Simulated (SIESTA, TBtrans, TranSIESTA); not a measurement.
# Transport through 11 atomic layers of ZnSe(001), Se-terminated, between Au(100) leads (relaxed at zero bias, lead layers held), part 4 of 4

Which level of theory is enough for the transmission of 11 atomic layers of ZnSe(001), Se-terminated, between Au(100) leads (relaxed at zero bias, lead layers held)? The current runs along the third cell vector; the first and last atoms are layers of the leads.

SIESTA 5.4.2, TranSIESTA 5.4.2 and TBtrans 5.4.2; PBE, numerical atomic orbitals (DZP), PseudoDojo norm-conserving files converted to PSML; other levels are named step by step (the session's first sound run).

So far, conductance (G₀): step 5 (T(E) at 0 V) 0.00385; step 7 (case periodic cell) 0.00329; step 9 (case basis SZP, periodic cell) 6.9e-4; step 11 (LDA PseudoDojo norm-conserving, case functional LDA, periodic …) 0.00512.

**13. T(E) at 0 V (run 2)**

This step: PBE, numerical atomic orbitals (DZP), PseudoDojo norm-conserving files converted to PSML; Hamiltonian of the periodic cell between leads' self-energies (TBtrans 5.4.2).

The input, TBT.fdf:

```
TS.Voltage 0 eV
TBT.HS DEV.TSHS
%block TBT.k
  24 0 0 0.0
  0 24 0 0.0
  0 0 1 0.0
%endblock TBT.k
%block TBT.Contour.line
  from -0.62 eV to 0.62 eV
  delta 0.04 eV
  method mid-rule
%endblock TBT.Contour.line
TBT.T.Bulk true
TBT.DOS.Gf true
TBT.T.Eig 0
TBT.Elecs.Eta 0.0001 eV
%include DEV.fdf
```

Run with:

```bash
$ OMP_NUM_THREADS=1 mpirun -n 4 tbtrans TBT.fdf > dense.tbt0.out
```

Log:

```text
[set-up: chosen lines alone; mixer, timer, moment and ruler lines and repeats of a warning are left out throughout]
                           *  WELCOME TO TBtrans  *
reinit: Reading from file TBT.fdf
reinit: System Label: DEV
tbt: Number of transport k-points = 290
tbt: Electronic temperature (reference)             =  300.0000 K
tbt: No applied bias
tbt:           >> Electrodes <<
tbt: >> Left
tbt:   Chemical shift                               =    0.000000 eV
tbt:   Electronic temperature                       =  300.000000 K
[...]
tbt:   Electronic temperature                       =  300.000000 K
tbt:   Electrode self-energy imaginary Eta          =  0.1000E-03 eV
ts:              >> TBtrans contour <<
 Left principal cell is perfect!
 Right principal cell is perfect!
Region (21): [A]-device
  [ 9 -- 29 ]
  [ 1 -- 8 ]
  [ 9 -- 14 ]
  [ 30 -- 37 ]
  [ 23 -- 29 ]
Region (5): [TRI] device region
tbt: [memory] sum of electrode and sparse: 9.847 MB
tbt: Estimated file size of DEV.TBT.nc: 24.021 MB
[...]
Currents (ensure entire Fermi function window):
Left -> Right, V [V] / I [A]:  0.00000     V /  0.00000     A
Left -> Right, V [V] / P [W]:  0.00000     V /  0.00000     W
```

Wall time 17 min (4 MPI ranks of Arm Neoverse V1, shared host); peak memory 0.22 GiB.

One spin. The transmission by energy, zero at the Fermi level:

```csv
energy (eV),transmission
-0.600,0.0125
-0.520,0.00711
-0.440,0.00468
-0.400,0.00438
-0.320,0.00468
-0.240,0.00418
-0.160,0.00328
-0.120,0.00320
-0.040,0.00313
0.000,0.00313
0.040,0.00314
0.120,0.00323
0.160,0.00332
0.240,0.00358
0.320,0.00396
0.400,0.00448
0.440,0.00481
0.520,0.00566
0.600,0.00686
```

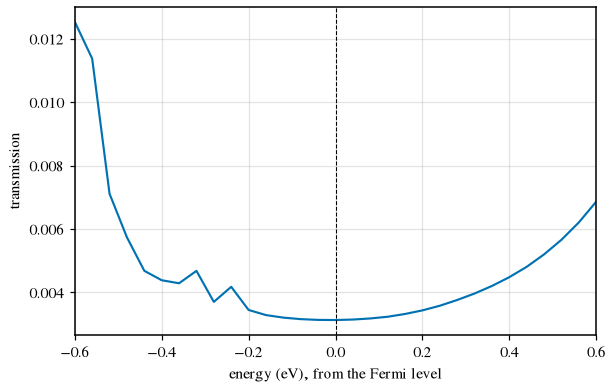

Transmission, plotted against energy.

The conductance is 0.00314 G0, 18 % under that of the case PBE, DZP. Per area that is a resistance of 0.714 Ω µm².

**14. The ladder of levels**

This step: transmission of one junction over levels of basis, functional and code, with cost (SIESTA post-processed).

The levels are set side by side. They share one geometry, unless a row names other leads, so they differ by the settings that each row names.

Times from shared hosts. Ladder, by row:

```csv
level,program,"T at E_F, sum over listed spins",conductance (G0),r.m.s. of T(E) from the first row,"core-minutes, all zero-bias steps"
"PBE, DZP",TBtrans,0.00383,0.003847,0,61.32
periodic cell,TBtrans,0.003279,0.003294,0.004659,51.45
"basis SZP, periodic cell",TBtrans,6.82e-4,6.85e-4,0.004466,19.09
"functional LDA, periodic cell",TBtrans,0.005089,0.005116,0.004569,52.94
"periodic cell, transverse k mesh 24×24",TBtrans,0.003129,0.003144,0.001973,101
```

1e-10 stands for smaller values and for energies where a level's lead has no channel. Table of transmission by energy, zero at the Fermi level:

| energy (eV) | PBE, DZP | periodic cell | basis SZP, periodic cell | functional LDA, periodic cell | periodic cell, transverse k mesh … |
| --- | --- | --- | --- | --- | --- |
| -0.600 | 0.00762 | 0.0324 | 0.00241 | 0.0128 | 0.0125 |
| -0.480 | 0.00422 | 0.00486 | 0.00224 | 0.00762 | 0.00574 |
| -0.400 | 0.00488 | 0.00485 | 0.00259 | 0.00612 | 0.00438 |
| -0.360 | 0.00566 | 0.00501 | 0.00154 | 0.00759 | 0.00429 |
| -0.280 | 0.00382 | 0.00401 | 0.00102 | 0.00858 | 0.00370 |
| -0.160 | 0.00365 | 0.00342 | 8.1e-4 | 0.00524 | 0.00328 |
| -0.040 | 0.00375 | 0.00328 | 7.1e-4 | 0.00507 | 0.00313 |
| 0.000 | 0.00383 | 0.00328 | 6.8e-4 | 0.00509 | 0.00313 |
| 0.040 | 0.00393 | 0.00330 | 6.6e-4 | 0.00514 | 0.00314 |
| 0.160 | 0.00437 | 0.00347 | 6.2e-4 | 0.00551 | 0.00332 |
| 0.280 | 0.00509 | 0.00385 | 6.0e-4 | 0.00626 | 0.00376 |
| 0.400 | 0.00619 | 0.00453 | 6.0e-4 | 0.00755 | 0.00448 |
| 0.480 | 0.00725 | 0.00521 | 6.1e-4 | 0.00887 | 0.00520 |
| 0.600 | 0.00964 | 0.00685 | 6.5e-4 | 0.0121 | 0.00686 |

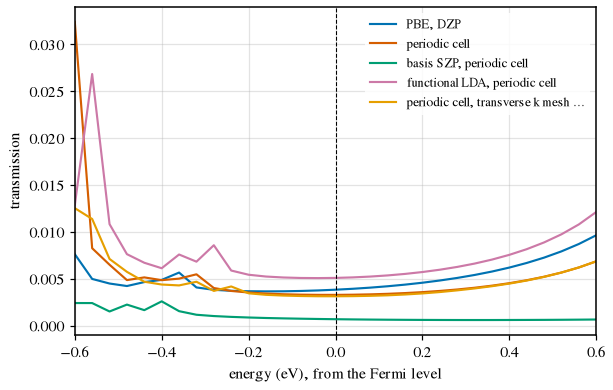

Transmission against energy.

**15. What came out**

| Quantity | Value |
| --- | --- |
| conductance, PBE, DZP | 0.00385 G₀ |
| conductance, periodic cell | 0.00329 G₀ |
| conductance, basis SZP, periodic cell | 6.9e-4 G₀ |
| conductance, functional LDA, periodic cell | 0.00512 G₀ |
| conductance, periodic cell, transverse k mesh 24×24 | 0.00314 G₀ |
| largest force component left on a free atom in the relaxation shown, at its settings | 0.0522 eV/Å |

In words: The conductance is 0.00385 G0 by PBE, DZP and spans 6.9e-4 (basis SZP, periodic cell) to 0.00512 G0 (functional LDA, periodic cell) over the 5 levels of the ladder counted here; side tests aren't counted. So the choice decides the result. In the case PBE, DZP the junction passes 0.20 % of what the lead's channels allow. Among rungs that give a conductance the cost spans 19 to 101 core-minutes on shared hosts, where costs within about 30 % count as alike and the number of cycles enters too; no other level comes within 10 % of the conductance by PBE, DZP. T(E) is not on one transverse mesh throughout (12×12 and 24×24), so differences between cases hold the meshes' errors too. TranSIESTA warns that the electrodes have fewer than the 20 k-points along the current that it recommends. The first level has open boundaries; rungs on a periodic cell are best compared with each other, since against an open run the change of boundary enters too. The barrier is strained to the lead's lattice, with one termination and registry; semilocal functionals give it too small a gap. Spin-orbit coupling is left out. Of the session's 17 records, 4 are not shown: repeated electrode runs and relaxations, cycles of the same form as earlier ones, some side tests of settings, or summaries that rest on unsound runs.

[Logs are printed without paths, hosts, clocks, repeated set-up lines and the standing remarks that a program may print on its own settings, such as how far it seeks lower states.]

[Hosts, paths, dates, database ids (printed as entryN), source tags and the programs' standing remarks are cut or masked in the printed files.]

[The hand estimate by Mott's formula is printed only where it lies within 25 % of the full integral.]
